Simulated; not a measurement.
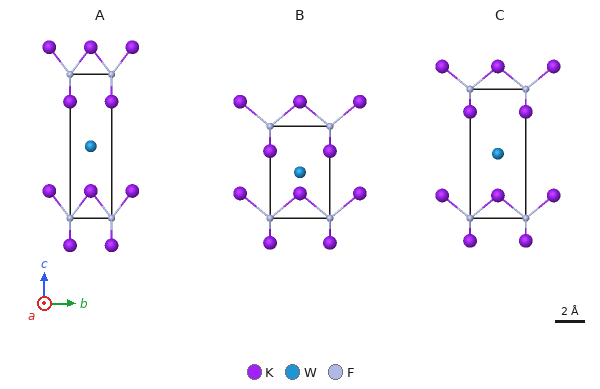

3 geometries from one relaxation of solid K$_{2}$WF (a generated structure, set up in P-4m2) (coarse preliminary run), in shuffled order. A ball-and-stick model of the cell of the calculation, seen along the a axis.

All numbers below come from DFT PBE, scalar-relativistic, plane waves, PAW. Set-up: plane-wave cutoff 420 eV; k-point mesh 4 × 4 × 4; occupations gaussian; smearing width 0.1 eV; collinear spin; cell and atoms relaxed; force threshold 0.04 eV/Å; at most 70 steps.

Question: Put them in the order of the run, from the start to the converged end.

Answer: B, C, A. They are steps 0, 11, 25, at +1387 meV per atom, +419 meV per atom relative to the last. The largest moves relative to the cell, 0.81 Å, are those of K atoms. F and W stay in place. Cell: a = b 4.235 → 2.937 Å (−30.7 %), c 6.493 → 10.168 Å (+56.6 %). Volume −24.7 %. Some distances before and after: W–W 4.235 → 2.937 Å, K–K 4.235 → 2.937 Å, K–W 2.594 → 3.484 Å, F–K 2.746 → 2.421 Å. Bond angles that change, for instance: K–F–K 100.9° → 74.7°, F–K–F 100.9° → 74.7°, K–F–K 113.9° → 129.2°. The space group stays P-4m2 (No. 115). After 21 accepted moves (25 points after the start) the energy has fallen by 1387 meV per atom. The largest force component goes from 3.7 to 0.0028 eV/Å. Pressure: 10.25 GPa at the start and 0.17 GPa at the end. The line search rejected the trial step at point 17 of the run, counted from 0. At 3 points the geometry stayed and the basis and grid were re-selected for the new cell (energy shift of 45.9 meV per atom at most each time).

Limits of the set-up: the k-point mesh may be coarse for a cell with partly filled bands.

The PBE cell relaxation behind this (4 atoms in its input) needed 6.7 min of wall time on one thread of AMD EPYC 7R32 (Zen 2), with a peak memory of 0.54 GiB. Launch command: `dft run input.yaml --threads 1 --pin off --max-ram 2560MiB --backend cpu --events-out ev --progress --plain --runs-dir out`. The host was shared with other jobs. The program was a development build.
